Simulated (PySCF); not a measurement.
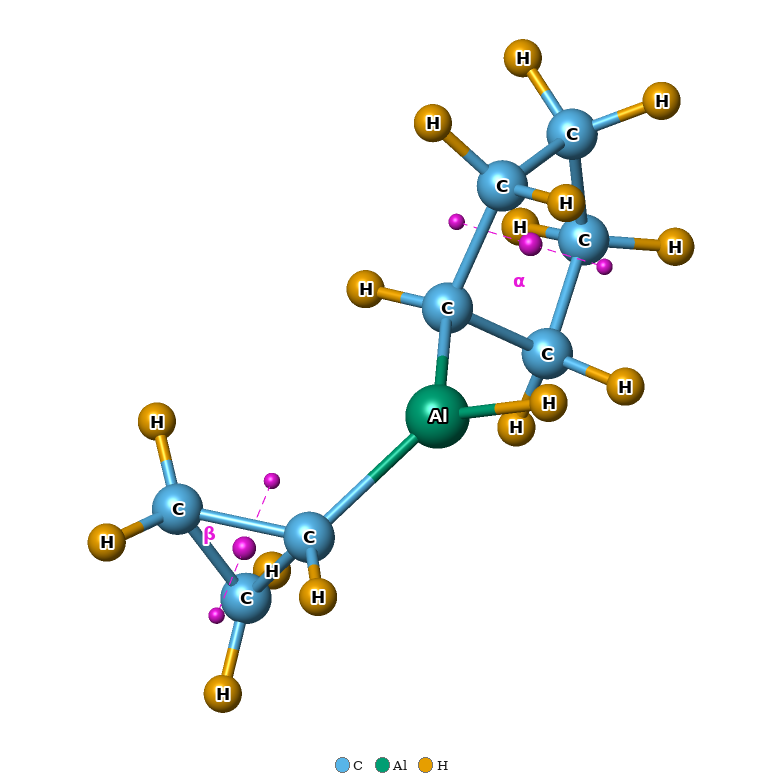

The small points mark where nucleus-independent chemical shifts (NICS) were computed: at the centre of each lettered ring and 1 Å above and below it. The geometry was computed by an optimisation with GFN2-xTB. No frequency run is at hand to confirm it as a minimum. Properties computed with GIAO PBE0/pcSseg-1 NMR shielding, non-relativistic, gas phase (PySCF 2.14.0).

Give NICS(0), NICS(1) and the out-of-plane component NICS(1)zz for each ring (means of the two sides).

```json
{"ring": "α", "members": "C5", "NICS(0)": "−6.6", "NICS(1)": "−4.8", "NICS(1)zz": "−6.1"}
{"ring": "β", "members": "C3", "NICS(0)": "−44.1", "NICS(1)": "−8.4", "NICS(1)zz": "−25.9"}
```

Values in ppm.

### What do the values say about the ring currents?

Ring α: weak, as in a non-aromatic ring. NICS is one index among several.

The geometry is semi-empirical. Around Al such bond lengths and angles can be off by a tenth of an ångström or more and by several degrees, and values that hang on the shape move with them.

The PBE0/pcSseg-1 NMR shielding run behind this (24 atoms in its input) needed 2 min of wall time on one thread of Arm Neoverse N1, with a peak memory of 1.1 GiB. The host was shared with other jobs, which can slow a run.
